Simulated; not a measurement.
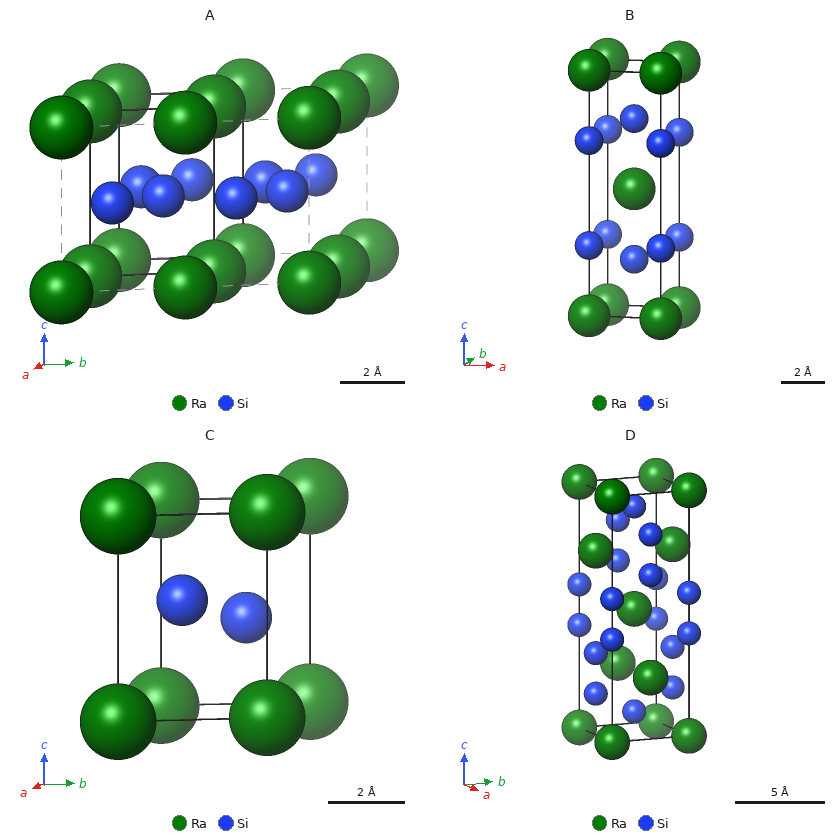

Four structures of RaSi2, each relaxed to rest (conventional cells in solid outline, small ones repeated, each panel with its own scale). Method: DFT PBEsol, scalar-relativistic, plane waves, PAW, without spin polarisation.

**Give the type and space group of each panel.**

A: AlB₂ type, P6/mmm; B: 6 atoms a cell on a body-centred tetragonal lattice, I4/mmm; C: 3 atoms a cell on a primitive hexagonal lattice, P-3m1; D: 12 atoms a cell on a body-centred tetragonal lattice, I4_1/amd.

**Rank them by energy, lowest first.**

C, then A (+21 meV/atom), D (+56 meV/atom) and B (+269 meV/atom), energies at zero smearing.

**Collect the results in a table.**

| panel | structure | E − E(lowest) (meV/atom) | volume (Å³/atom) | gap (eV) |
| --- | --- | --- | --- | --- |
| C | P-3m1 | 0 | 26.0 | metal |
| A | P6/mmm | 21 | 25.7 | metal |
| D | I4_1/amd | 56 | 26.6 | metal |
| B | I4/mmm | 269 | 24.3 | metal |

Some of these may be structure types tried for this composition rather than known phases, and the most stable form need not be among them. Gaps are taken on the k-mesh, the band path or extra points of each run.

Wall time of the runs: PBEsol fixed-volume relaxation (2 runs, 3 atoms), 3.5 to 26 s each; PBEsol relaxation (2 runs, 3 to 6 atoms), 24 to 27 s each. They ran on 4 threads of various Arm Neoverse processors (where recorded). The times give a sense of scale, and aren't a controlled comparison. Some hosts were shared, and the program was a development build.
